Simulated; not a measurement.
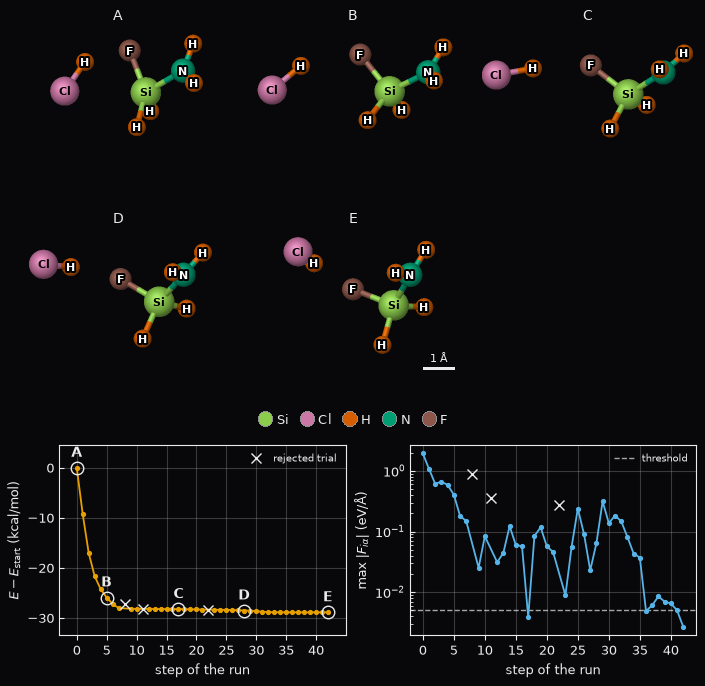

Frames of a relaxation of SiNH5ClF (started from a transition state, displaced along its imaginary mode), marked on the history of the run. Style: ball-and-stick. Shown at a tilt.

The calculation used RKS PBE0-D4/def2-TZVP.

The input:
```yaml
crystal:
  periodic: [false, false, false]
  atoms:
    - {symbol: Si, position_ang: [-0.410548, -0.186559, 0.089190]}
    - {symbol: Cl, position_ang: [1.450717, -2.022531, 0.774130]}
    - {symbol: H, position_ang: [-0.548355, -1.248429, -1.006967]}
    - {symbol: H, position_ang: [-1.454767, -0.501594, 1.075498]}
    - {symbol: N, position_ang: [-0.381268, 1.172997, -0.914363]}
    - {symbol: H, position_ang: [1.424583, -0.844136, 1.269800]}
    - {symbol: F, position_ang: [0.576312, 0.465099, 1.171593]}
    - {symbol: H, position_ang: [-0.128686, 2.058931, -0.558977]}
    - {symbol: H, position_ang: [-0.527988, 1.106223, -1.899903]}
basis:
  gaussian: {orbitals: def2-TZVP}
hamiltonian: {xc: pbe0, dispersion: d4}
relax: {f_tol: 0.005, max_steps: 200}
```

Run as
```bash
dft run in.yaml --threads 4 --pin off --events-out ev --progress --plain --max-ram 9574MiB
```

What happens along the run?

Answer. The largest move after the best rigid fit is that of Cl2, 1.78 Å. By element the largest moves are Cl 1.78 Å, F 1.34 Å, H 1.32 Å, Si 0.64 Å, N 0.26 Å. Near-neighbour distances that change, for instance: Si1–Cl2 2.703 → 3.992 Å, Si1–H3 1.532 → 1.477 Å, N5–H8 0.987 → 1.007 Å, Si1–F7 1.603 → 1.621 Å. Bond angles that change, for instance: H3–Si1–F7 145.1° → 104.8°, N5–Si1–F7 93.6° → 113.5°, H4–Si1–N5 125.7° → 109.0°. The energy falls by 28.9 kcal/mol in 39 accepted moves (42 points after the start). The largest force component goes from 1.9 to 0.0027 eV/Å. The line search rejected the trial steps at points 8, 11, 22 of the run, counted from 0. The forces were under the threshold at step 17 (counted from 0), but the run went on from there. Cost: 71 s on 4 threads of Arm Neoverse V2, on a shared host. From step 0 to 5: Cl2 moves most (0.92 Å), energy −25.9 kcal/mol. From step 5 to 17: Cl2 moves most (0.60 Å), energy −2.33 kcal/mol. From step 17 to 28: Cl2 moves most (0.93 Å), energy −0.28 kcal/mol. From step 28 to 42: Cl2 moves most (0.74 Å), energy −0.36 kcal/mol.

| step | E − E(0), kcal/mol | largest force component, eV/Å | note |
| --- | --- | --- | --- |
| 0 | 0.00 | 1.9402 |  |
| 1 | -9.28 | 1.0739 |  |
| 2 | -17.02 | 0.6116 |  |
| 3 | -21.66 | 0.6634 |  |
| 4 | -24.23 | 0.5858 |  |
| 5 | -25.89 | 0.4049 |  |
| 6 | -27.16 | 0.1818 |  |
| 7 | -27.99 | 0.1483 |  |
| 8 | -27.24 | 0.8807 | rejected |
| 9 | -28.14 | 0.0252 |  |
| 10 | -28.15 | 0.0835 |  |
| 12 | -28.17 | 0.0311 |  |
| 13 | -28.19 | 0.0448 |  |
| 15 | -28.21 | 0.0600 |  |
| 17 | -28.22 | 0.0039 |  |
| 18 | -28.24 | 0.0841 |  |
| 20 | -28.27 | 0.0569 |  |
| 22 | -28.30 | 0.2754 | rejected |
| 23 | -28.33 | 0.0089 |  |
| 25 | -28.36 | 0.2392 |  |
| 27 | -28.42 | 0.0229 |  |
| 29 | -28.52 | 0.3141 |  |
| 30 | -28.63 | 0.1371 |  |
| 32 | -28.80 | 0.1471 |  |
| 34 | -28.85 | 0.0433 |  |
| 35 | -28.85 | 0.0372 |  |
| 37 | -28.85 | 0.0061 |  |
| 39 | -28.85 | 0.0070 |  |
| 40 | -28.85 | 0.0065 |  |
| 42 | -28.85 | 0.0027 |  |
